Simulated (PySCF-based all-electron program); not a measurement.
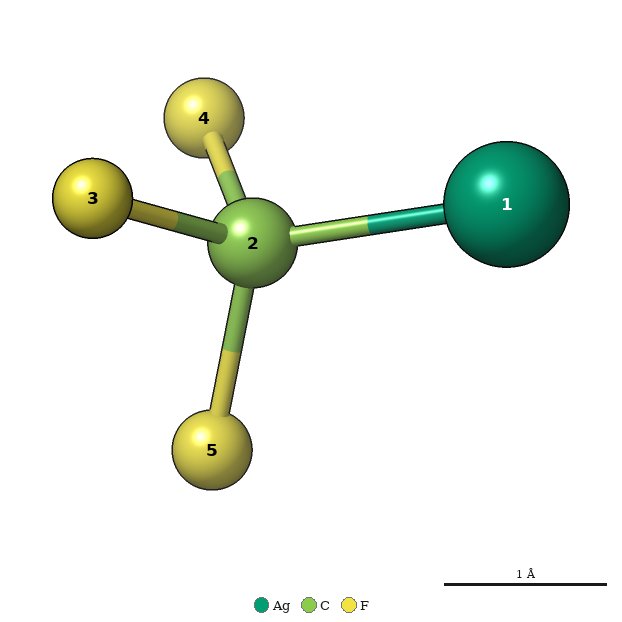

The picture comes from a calculation with PySCF-based all-electron program.

Orthographic view with a scale bar. Charge 0, singlet. Geometry: a fixed input geometry, not necessarily a minimum.

Write Cartesian coordinates in Å in the frame of the picture: x to the right, y up, z towards the viewer, origin at the mean of the atomic positions.

```xyz
5
CAgF3
Ag   1.56   0.24   0.60
C   -0.01   0.00   0.00
F   -0.99   0.27   0.90
F   -0.31   0.77  -1.09
F   -0.26  -1.28  -0.41
```
